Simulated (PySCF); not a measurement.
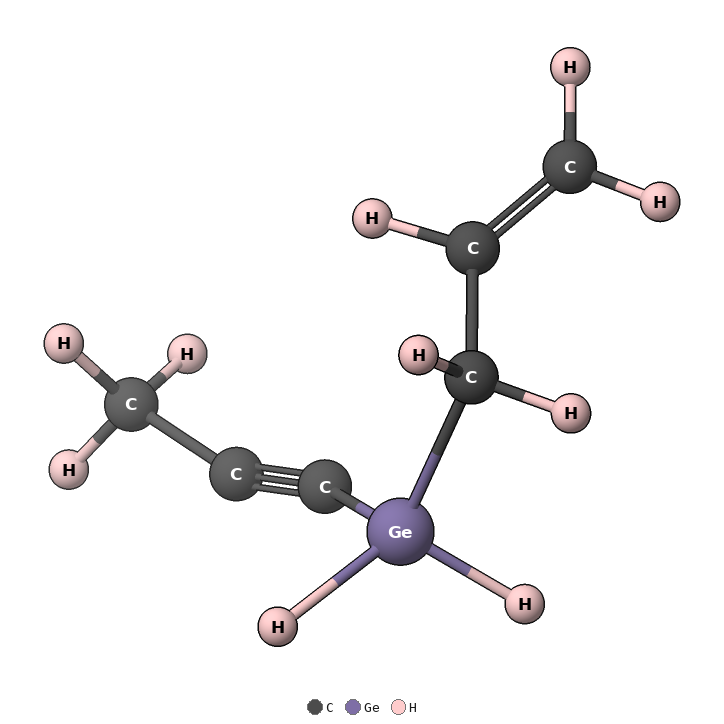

Geometry: a frame of a GFN2-xTB molecular-dynamics simulation, not a minimum. Properties computed with PBE0/pcSseg-1, gas phase (PySCF 2.14.0).

Computed properties:

The species is C₆H₁₀Ge (`C=C[CH2][GeH2][C]#CC`).
- dipole moment: 1.31 D
- HOMO energy (Kohn–Sham orbital): −7.20 eV
- LUMO energy (Kohn–Sham orbital): −0.13 eV
- HOMO–LUMO gap: 7.07 eV

Cost: the PBE0/pcSseg-1 NMR shielding run behind this (17 atoms in its input) took 94 s of wall time on one thread (processor not recorded).
